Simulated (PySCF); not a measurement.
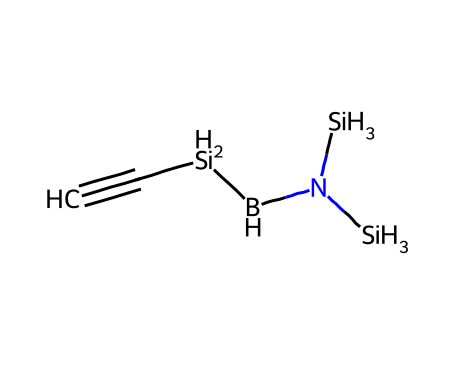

Skeletal drawing of a molecule.

Question: Transcribe the drawing into SMILES.

Answer: C#C[SiH2]BN([SiH3])[SiH3]

Question: What is the molecular formula?

Answer: C2H10BNSi3.

Question: An optimisation with GFN2-xTB gave a structure of which point group?

Answer: C1. Other conformers may differ.

More results for the same structure follow; atom numbers are the same in all pictures, views and colours differ. The computed structure is the end point of a GFN2-xTB optimisation. No frequency run is at hand to confirm it as a minimum.

**Spin–spin coupling**

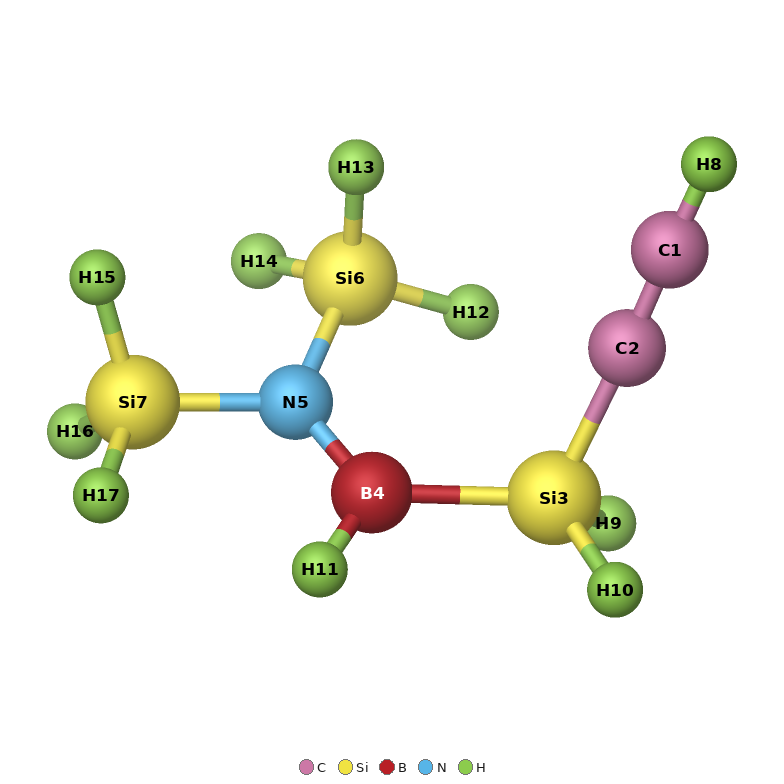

No frequency run is at hand to confirm it as a minimum. Method: B3LYP/pcJ-1 indirect spin-spin coupling, non-relativistic, gas phase (PySCF 2.14.0). Isotopes: 11B, 13C, 1H, 15N, 29Si.

Give the spin–spin coupling constants of these pairs, with the number of bonds between them: Si3/H10, N5/Si7, Si6/H14, Si3/N5, Si6/Si7, Si3/Si6, B4/H14.

```json
{"pair": "Si3, H10", "bonds apart": "1", "J (Hz)": "−203.1"}
{"pair": "N5, Si7", "bonds apart": "1", "J (Hz)": "6.3"}
{"pair": "Si6, H14", "bonds apart": "1", "J (Hz)": "−211.6"}
{"pair": "Si3, N5", "bonds apart": "2", "J (Hz)": "2.7"}
{"pair": "Si6, Si7", "bonds apart": "2", "J (Hz)": "5.3"}
{"pair": "Si3, Si6", "bonds apart": "3", "J (Hz)": "11.6"}
{"pair": "B4, H14", "bonds apart": "3", "J (Hz)": "4.3"}
```

**Dipole moment**

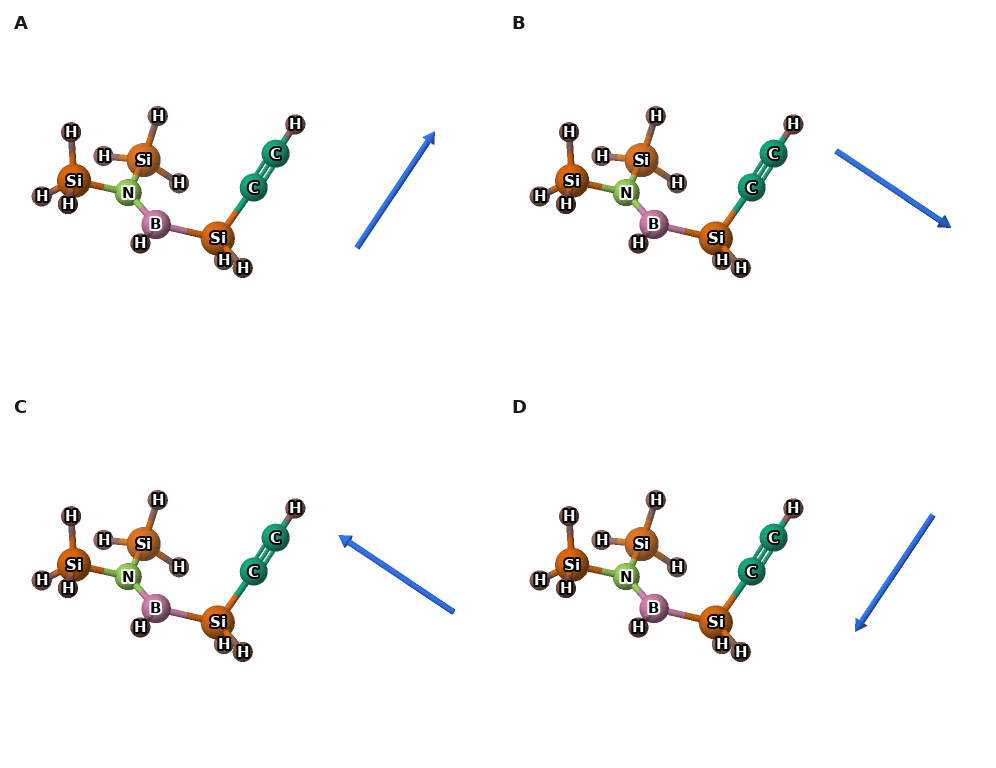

The same molecule four times, each with an arrow. No frequency run is at hand to confirm it as a minimum. Properties computed with B3LYP/pcJ-1, gas phase (PySCF 2.14.0).

Question: Which arrow points along the dipole moment, from the negative to the positive end?

Answer: C. The dipole moment is 2.16 D.

**Quadrupole coupling**

No frequency run is at hand to confirm it as a minimum. Electric field gradients from the ground-state density, B3LYP/pcJ-1 (PySCF 2.14.0), non-relativistic apart from any core potentials.

Give the largest field-gradient component, the quadrupole coupling constant and the asymmetry for 11B at B4 (Q = 40.59 mb), 14N at N5 (Q = 20.44 mb), 2H at H8 (Q = 2.86 mb), 2H at H9 (Q = 2.86 mb), 2H at H10 (Q = 2.86 mb), 2H at H11 (Q = 2.86 mb).

```csv
atom,V_zz (a.u.),e²qQ/h (MHz),η
B4,0.426,4.06,0.19
N5,−0.127,−0.608,0.40
H8,0.375,0.252,0.00
H9,0.148,0.100,0.02
H10,0.149,0.100,0.02
H11,0.219,0.147,0.02
```

The geometry is semi-empirical. Around B, Si such bond lengths and angles can be off by a tenth of an ångström or more and by several degrees, and values that hang on the shape move with them.

The B3LYP/pcJ-1 indirect spin-spin coupling run behind this (17 atoms in its input) needed 4.3 min (wall time) on one thread (processor not recorded).
